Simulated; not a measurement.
## Run report: BAsH6SO2, geometry relaxation (part 3 of 3)

BAsH6SO2; RKS PBE0-D4/def2-SVP. The input holds or restrains some coordinates.

Geometry of the input (Å):
```
B  0.2932  -0.2059  -0.2182
S  0.3578  1.7867  -1.5499
O  -0.9232  -0.7463  -0.5337
O  1.5171  -0.7905  -0.3753
H  0.2719  0.9954  0.1466
As 0.2648  0.1848  2.1049
H  -0.9636  1.9237  -1.5338
H  -0.9436  -1.4505  -1.1809
H  1.6473  -1.3979  -1.1030
H  -1.0867  0.8469  2.1463
H  -0.4351  -1.1465  2.0970
```

Trajectory as extended XYZ, continued:
```
11
Properties=species:S:1:pos:R:3:forces:R:3 step=23 energy=-76515.15295
B     0.2432   -0.4585   -0.2614   -0.0647   0.3078   0.2999
S     0.0961    1.6938   -1.3073   -0.1530  -0.8185   1.0751
O    -0.8134   -1.1848   -0.7460   -0.0140  -0.0055   0.0139
O     1.5762   -0.7688   -0.4012    0.0039   0.0362  -0.0924
H    -0.1487    0.7921    0.3171    0.1554   0.0332  -0.2394
As   -0.1481   -0.4120    2.0613    0.0192   0.5073  -1.1252
H    -1.1868    1.4343   -1.6428    0.0294   0.0033   0.0016
H    -0.5256   -1.8009   -1.4287    0.0054   0.0042   0.0032
H     1.9447   -0.3808   -1.2036   -0.0035  -0.0276   0.0689
H     0.5098    0.8906    2.5090   -0.0083  -0.0237  -0.0267
H    -1.5476    0.1950    2.1036    0.0302  -0.0166   0.0210
11
Properties=species:S:1:pos:R:3:forces:R:3 step=24 energy=-76515.15483
B     0.2319   -0.4623   -0.2651   -0.0524   0.3239   0.2202
S     0.0919    1.6921   -1.3078   -0.1036  -0.7891   1.0672
O    -0.8260   -1.1877   -0.7477    0.0124  -0.0171   0.0177
O     1.5615   -0.7821   -0.4164   -0.0070  -0.0404   0.0255
H    -0.1577    0.7875    0.3143    0.1354   0.0212  -0.2172
As   -0.1608   -0.4182    2.0574    0.0913   0.4630  -1.1195
H    -1.1770    1.4103   -1.6702   -0.0175  -0.0053  -0.0019
H    -0.5306   -1.7992   -1.4317   -0.0095  -0.0008  -0.0070
H     1.9683   -0.3251   -1.1594   -0.0328   0.0217   0.0103
H     0.5393    0.8634    2.4935    0.0034   0.0095   0.0063
H    -1.5409    0.2213    2.1331   -0.0198   0.0134  -0.0016
11
Properties=species:S:1:pos:R:3:forces:R:3 step=25 energy=-76515.15567
B     0.2308   -0.4670   -0.2721   -0.1804   0.2631   0.3137
S     0.0942    1.6885   -1.3127   -0.1301  -0.8096   1.0295
O    -0.8309   -1.1989   -0.7351    0.0100   0.0137  -0.0283
O     1.5555   -0.8025   -0.4228    0.0035   0.0408  -0.0829
H    -0.1653    0.7811    0.3062    0.1618  -0.0109  -0.1501
As   -0.1594   -0.4223    2.0509    0.0518   0.5201  -1.0980
H    -1.1708    1.3973   -1.6852    0.0168  -0.0010   0.0022
H    -0.5502   -1.7903   -1.4426    0.0027  -0.0145  -0.0045
H     1.9701   -0.2709   -1.1096    0.0624  -0.0042   0.0021
H     0.5591    0.8514    2.4833   -0.0064   0.0001   0.0113
H    -1.5332    0.2334    2.1399    0.0080   0.0025   0.0051
11
Properties=species:S:1:pos:R:3:forces:R:3 step=26 energy=-76515.14252 accepted=F
B     0.2133   -0.4807   -0.2755   -0.0981   0.2754   0.1840
S     0.0940    1.6749   -1.3183   -0.1972  -0.7407   1.0111
O    -0.8499   -1.2085   -0.7399    0.0513  -0.0024   0.0266
O     1.5331   -0.8243   -0.4546    0.5481   0.7735  -0.7329
H    -0.1783    0.7693    0.2996    0.1783  -0.0015  -0.1315
As   -0.1655   -0.4270    2.0491   -0.0167   0.5274  -1.0507
H    -1.1550    1.3522   -1.7193    0.0348   0.0180  -0.0005
H    -0.5656   -1.7843   -1.4599   -0.0085  -0.0012   0.0165
H     1.9871   -0.1704   -1.0373   -0.5130  -0.8058   0.7111
H     0.5989    0.8151    2.4998   -0.0009  -0.0145  -0.0436
H    -1.5124    0.2835    2.1565    0.0219  -0.0282   0.0099
11
Properties=species:S:1:pos:R:3:forces:R:3 step=27 energy=-76515.15811
B     0.2194   -0.4727   -0.2733   -0.0199   0.2571   0.1562
S     0.0966    1.6828   -1.3157   -0.1299  -0.7512   1.0330
O    -0.8407   -1.2047   -0.7347   -0.0497  -0.0065   0.0222
O     1.5385   -0.8196   -0.4571    0.0526   0.0802  -0.0665
H    -0.1619    0.7790    0.3054    0.1433  -0.0148  -0.1684
As   -0.1599   -0.4226    2.0513    0.0548   0.5038  -1.0790
H    -1.1638    1.3884   -1.6980   -0.0026  -0.0060   0.0026
H    -0.5553   -1.7944   -1.4424    0.0023   0.0054   0.0061
H     1.9866   -0.2254   -1.0702   -0.0511  -0.0674   0.0960
H     0.5682    0.8457    2.4852   -0.0028  -0.0034  -0.0001
H    -1.5280    0.2434    2.1495    0.0031   0.0030  -0.0020
11
Properties=species:S:1:pos:R:3:forces:R:3 step=28 energy=-76515.16040
B     0.2149   -0.4756   -0.2843   -0.0254   0.2920   0.1641
S     0.0936    1.6804   -1.3258   -0.1307  -0.7333   1.0089
O    -0.8551   -1.2065   -0.7233    0.0258  -0.0303  -0.0076
O     1.5281   -0.8336   -0.4836    0.0610   0.0846  -0.1113
H    -0.1597    0.7720    0.2935    0.1437   0.0048  -0.1105
As   -0.1537   -0.4258    2.0420    0.0372   0.5110  -1.0426
H    -1.1650    1.3789   -1.7076   -0.0061  -0.0052   0.0009
H    -0.5787   -1.7912   -1.4386   -0.0158  -0.0157  -0.0159
H     2.0138   -0.1818   -1.0033   -0.0921  -0.1172   0.1154
H     0.5795    0.8373    2.4818    0.0038   0.0047  -0.0018
H    -1.5181    0.2459    2.1492   -0.0014   0.0045   0.0005
11
Properties=species:S:1:pos:R:3:forces:R:3 step=29 energy=-76515.15998 accepted=F
B     0.2121   -0.4776   -0.2918   -0.0595   0.2708   0.1457
S     0.0863    1.6774   -1.3348   -0.1241  -0.7153   1.0032
O    -0.8637   -1.2060   -0.7219    0.0748  -0.0443  -0.0192
O     1.5198   -0.8475   -0.5020    0.2357   0.3439  -0.2653
H    -0.1529    0.7703    0.2874    0.1246   0.0031  -0.1040
As   -0.1506   -0.4281    2.0355    0.0333   0.5252  -1.0141
H    -1.1713    1.3631   -1.7098   -0.0019  -0.0010   0.0038
H    -0.5946   -1.7841   -1.4461   -0.0246  -0.0043  -0.0002
H     2.0344   -0.1523   -0.9439   -0.2664  -0.3818   0.2548
H     0.5900    0.8313    2.4744    0.0118   0.0021   0.0024
H    -1.5094    0.2535    2.1529   -0.0039   0.0017  -0.0070
11
Properties=species:S:1:pos:R:3:forces:R:3 step=30 energy=-76515.16194
B     0.2132   -0.4757   -0.2890   -0.0313   0.2648   0.1506
S     0.0894    1.6800   -1.3309   -0.1287  -0.7307   1.0095
O    -0.8572   -1.2093   -0.7229    0.0236  -0.0151   0.0000
O     1.5235   -0.8403   -0.4945    0.0318   0.0708  -0.0834
H    -0.1556    0.7741    0.2911    0.1336  -0.0160  -0.1200
As   -0.1538   -0.4266    2.0377    0.0359   0.5176  -1.0288
H    -1.1702    1.3735   -1.7059   -0.0039  -0.0028   0.0017
H    -0.5843   -1.7918   -1.4415   -0.0100  -0.0075  -0.0103
H     2.0225   -0.1686   -0.9724   -0.0539  -0.0901   0.0822
H     0.5865    0.8318    2.4799    0.0043   0.0046  -0.0016
H    -1.5141    0.2529    2.1482   -0.0012   0.0044   0.0002
11
Properties=species:S:1:pos:R:3:forces:R:3 step=31 energy=-76515.16364
B     0.2131   -0.4765   -0.2956   -0.0523   0.2120   0.1103
S     0.0795    1.6772   -1.3403   -0.1190  -0.7167   1.0146
O    -0.8588   -1.2129   -0.7205    0.0044  -0.0156  -0.0009
O     1.5169   -0.8545   -0.5164    0.1085   0.2366  -0.1247
H    -0.1502    0.7759    0.2866    0.1300  -0.0369  -0.1403
As   -0.1545   -0.4279    2.0310    0.0469   0.5359  -1.0001
H    -1.1832    1.3660   -1.7008    0.0011  -0.0031   0.0056
H    -0.5944   -1.7877   -1.4489   -0.0030   0.0064   0.0039
H     2.0430   -0.1497   -0.9169   -0.1232  -0.2168   0.1386
H     0.5964    0.8244    2.4747    0.0054  -0.0023   0.0017
H    -1.5078    0.2655    2.1472    0.0012   0.0005  -0.0087
11
Properties=species:S:1:pos:R:3:forces:R:3 step=32 energy=-76515.16567
B     0.2072   -0.4713   -0.3145   -0.0174   0.2342   0.0832
S     0.0599    1.6831   -1.3561   -0.0947  -0.7210   1.0179
O    -0.8660   -1.2033   -0.7396    0.0112  -0.1257  -0.0265
O     1.5049   -0.8671   -0.5358    0.0929   0.2054  -0.0985
H    -0.1404    0.7796    0.2734    0.1031  -0.0417  -0.1481
As   -0.1501   -0.4300    2.0137    0.0258   0.5486  -0.9742
H    -1.2185    1.3870   -1.6736    0.0165  -0.0080   0.0078
H    -0.5906   -1.8195   -1.4309   -0.0303   0.0829   0.0316
H     2.0786   -0.1488   -0.8290   -0.1142  -0.1829   0.0909
H     0.6116    0.8151    2.4589    0.0086   0.0051   0.0132
H    -1.4968    0.2752    2.1334   -0.0015   0.0032   0.0028
11
Properties=species:S:1:pos:R:3:forces:R:3 step=33 energy=-76515.16537 accepted=F
B     0.1997   -0.4772   -0.3213    0.0649   0.2011   0.0922
S     0.0538    1.6736   -1.3705   -0.1816  -0.7292   1.0234
O    -0.8712   -1.2199   -0.7332    0.0612  -0.1184  -0.1235
O     1.4955   -0.8696   -0.5573    0.3407   0.4994  -0.1422
H    -0.1457    0.7747    0.2616    0.1331  -0.0034  -0.1500
As   -0.1414   -0.4245    2.0091   -0.0236   0.5009  -0.9470
H    -1.2270    1.3630   -1.6668    0.0316   0.0308  -0.0086
H    -0.6079   -1.7947   -1.4666   -0.0581   0.1159   0.1303
H     2.0946   -0.1280   -0.7519   -0.3766  -0.5105   0.1432
H     0.6315    0.8102    2.4656    0.0060   0.0118  -0.0309
H    -1.4819    0.2924    2.1313    0.0025   0.0016   0.0130
11
Properties=species:S:1:pos:R:3:forces:R:3 step=34 energy=-76515.16863
B     0.2115   -0.4758   -0.3180   -0.0512   0.2108   0.1066
S     0.0525    1.6724   -1.3706   -0.0810  -0.7163   1.0213
O    -0.8621   -1.2163   -0.7267    0.0215  -0.0959  -0.0646
O     1.5070   -0.8738   -0.5436    0.0604   0.1729  -0.0873
H    -0.1358    0.7756    0.2640    0.1099  -0.0235  -0.1337
As   -0.1471   -0.4260    2.0099    0.0336   0.5424  -0.9580
H    -1.2387    1.3989   -1.6537    0.0125  -0.0145   0.0059
H    -0.5995   -1.8008   -1.4496   -0.0333   0.0477   0.0349
H     2.0962   -0.1531   -0.7925   -0.0792  -0.1341   0.0674
H     0.6114    0.8219    2.4540    0.0064   0.0046   0.0100
H    -1.4953    0.2768    2.1269    0.0003   0.0058  -0.0025
11
Properties=species:S:1:pos:R:3:forces:R:3 step=35 energy=-76515.17084
B     0.2103   -0.4866   -0.3171   -0.0251   0.1840   0.0355
S     0.0467    1.6534   -1.3856   -0.1495  -0.6755   1.0500
O    -0.8638   -1.2299   -0.7214    0.0611  -0.0853  -0.0713
O     1.5017   -0.8758   -0.5734    0.1596   0.2283  -0.0240
H    -0.1236    0.7701    0.2583    0.0960   0.0235  -0.1879
As   -0.1416   -0.4208    2.0115    0.0318   0.5112  -0.9521
H    -1.2549    1.3870   -1.6309    0.0383   0.0102   0.0043
H    -0.6152   -1.7729   -1.4820   -0.0432   0.0566   0.0893
H     2.1118   -0.1424   -0.7265   -0.1813  -0.2492   0.0689
H     0.6165    0.8300    2.4500    0.0084  -0.0029  -0.0066
H    -1.4880    0.2876    2.1172    0.0039  -0.0010  -0.0062
11
Properties=species:S:1:pos:R:3:forces:R:3 step=36 energy=-76515.17494
B     0.2064   -0.4803   -0.3346   -0.0477   0.1087   0.0697
S     0.0153    1.6582   -1.4014   -0.0810  -0.6977   1.0601
O    -0.8558   -1.2411   -0.7343   -0.0415   0.0090  -0.0158
O     1.4958   -0.8734   -0.5852    0.0730   0.0927   0.0156
H    -0.1286    0.7727    0.2439    0.0775   0.0209  -0.2052
As   -0.1492   -0.4231    1.9936    0.0681   0.5411  -0.9177
H    -1.2923    1.3982   -1.6109   -0.0053   0.0027  -0.0023
H    -0.6066   -1.7840   -1.4916   -0.0029   0.0007  -0.0048
H     2.1346   -0.1556   -0.6230   -0.0288  -0.0634   0.0099
H     0.6534    0.8040    2.4272   -0.0206  -0.0214   0.0002
H    -1.4731    0.3244    2.1163    0.0092   0.0068  -0.0099
11
Properties=species:S:1:pos:R:3:forces:R:3 step=37 energy=-76515.16008 accepted=F
B     0.1955   -0.4970   -0.3478    0.1103   0.4101   0.2007
S     0.0006    1.6373   -1.4225   -0.0742  -0.6776   1.0797
O    -0.8821   -1.2337   -0.7635    0.3477   0.0048   0.0908
O     1.5037   -0.8635   -0.5558   -0.3113  -0.3072  -0.1705
H    -0.1172    0.7737    0.2364    0.0217  -0.0334  -0.2696
As   -0.1107   -0.4211    1.9869   -0.2211   0.4107  -0.9713
H    -1.3181    1.4070   -1.6019    0.0227   0.0024   0.0149
H    -0.6310   -1.7822   -1.5164   -0.0300  -0.0116  -0.0205
H     2.1442   -0.1520   -0.5439    0.0362   0.1161   0.0090
H     0.6546    0.8141    2.4279    0.1349   0.1193  -0.0106
H    -1.4395    0.3174    2.1005   -0.0370  -0.0336   0.0474
11
Properties=species:S:1:pos:R:3:forces:R:3 step=38 energy=-76515.17599
B     0.2061   -0.4833   -0.3383   -0.0411   0.1508   0.0928
S     0.0030    1.6521   -1.4092   -0.0691  -0.6881   1.0717
O    -0.8562   -1.2424   -0.7410   -0.0121  -0.0064  -0.0136
O     1.4976   -0.8713   -0.5842    0.0198   0.0224   0.0013
H    -0.1287    0.7729    0.2405    0.0716   0.0146  -0.2344
As   -0.1457   -0.4228    1.9904    0.0379   0.5230  -0.9235
H    -1.3082    1.3984   -1.6049   -0.0001   0.0002   0.0034
H    -0.6106   -1.7785   -1.5045   -0.0023   0.0035   0.0017
H     2.1430   -0.1599   -0.5842   -0.0049  -0.0166   0.0042
H     0.6629    0.7991    2.4230   -0.0007  -0.0045  -0.0004
H    -1.4633    0.3355    2.1125    0.0011   0.0011  -0.0031
```

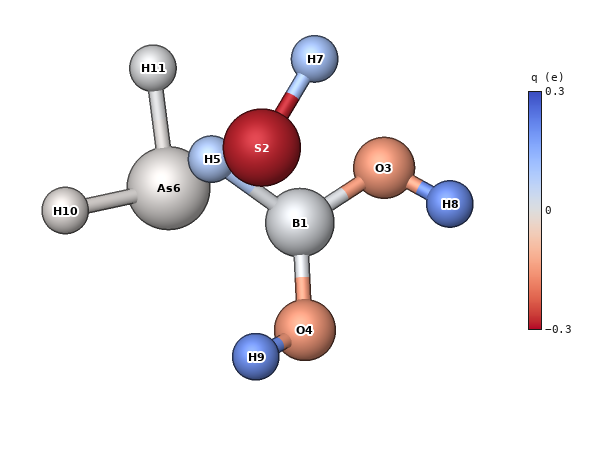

Fig. 1: Mulliken charges, as the colour of each atom (ball-and-stick view, seen at a tilt; atoms are numbered from 1 in the order of the input). By element: B +0.01, S −0.28, O −0.15, H −0.01 to +0.20 and As −0.01 e.

Timing: a run of the PBE0-D4/def2-SVP calculation behind this (11 atoms in its input) took 44 s of wall time on 8 threads of Arm Neoverse V2. Command: `dft run in.yaml --threads 8 --pin off --events-out ev --progress --plain --max-ram 19148MiB`. The host was shared, so the time is rough. The program was a development build.
